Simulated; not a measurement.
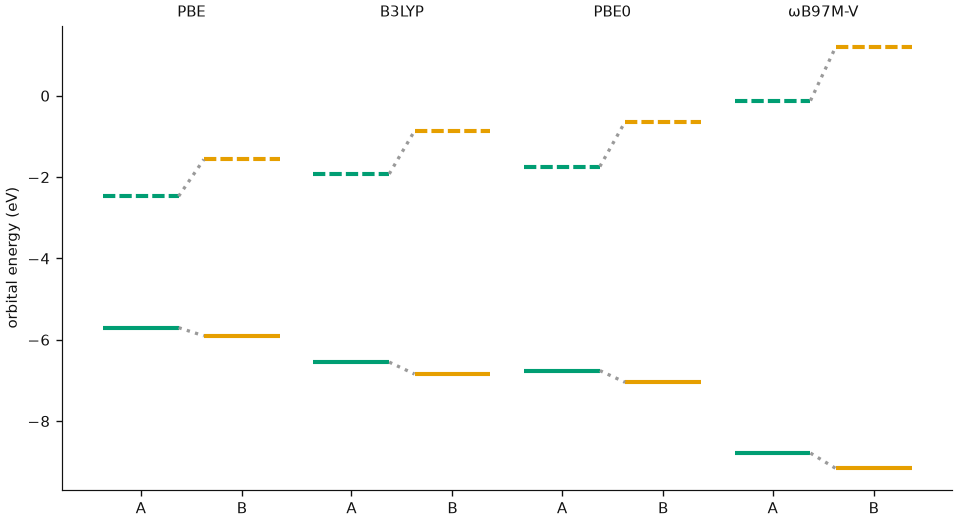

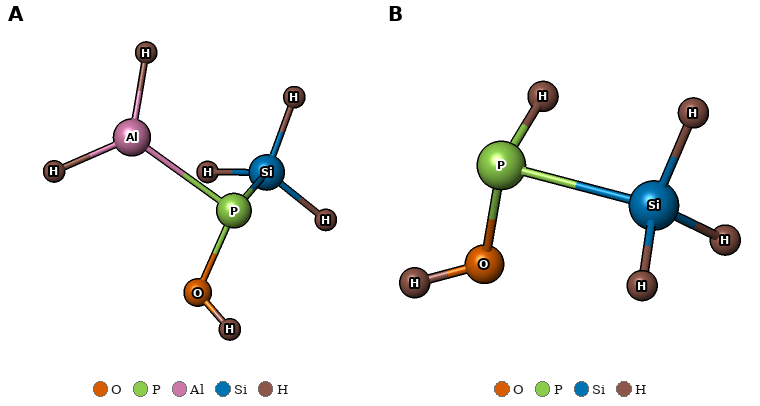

One change: A, AlSiPH₆O (SMILES O[P]([AlH2])[SiH3], trivalent P–OH tautomer), becomes B, SiPH₅O (SMILES OP[SiH3], trivalent P–OH tautomer). AlH₂ on P is replaced by H. HOMO (solid) and LUMO (dashed) computed in def2-TZVPP at PBE0-D4/def2-TZVP geometries, both minima by their frequencies, gas phase. Empty levels above zero depend strongly on the basis.

What does the change do to HOMO and LUMO?

PBE: the HOMO falls by 0.20 eV, the LUMO rises by 0.91 eV, and the separation goes from 3.23 to 4.34 eV. B3LYP: the HOMO falls by 0.29 eV, the LUMO rises by 1.06 eV, and the separation goes from 4.63 to 5.98 eV. PBE0: the HOMO falls by 0.29 eV, the LUMO rises by 1.10 eV, and the separation goes from 5.02 to 6.41 eV. ωB97M-V: the HOMO falls by 0.38 eV, the LUMO rises by 1.32 eV, and the separation goes from 8.67 to 10.37 eV.

Do the functionals agree on the effect?

They agree on the direction for both levels; the HOMO shift lies between −0.38 and −0.20 eV and the LUMO shift between 0.91 and 1.32 eV, while the separations themselves differ by up to 6.0 eV between functionals.
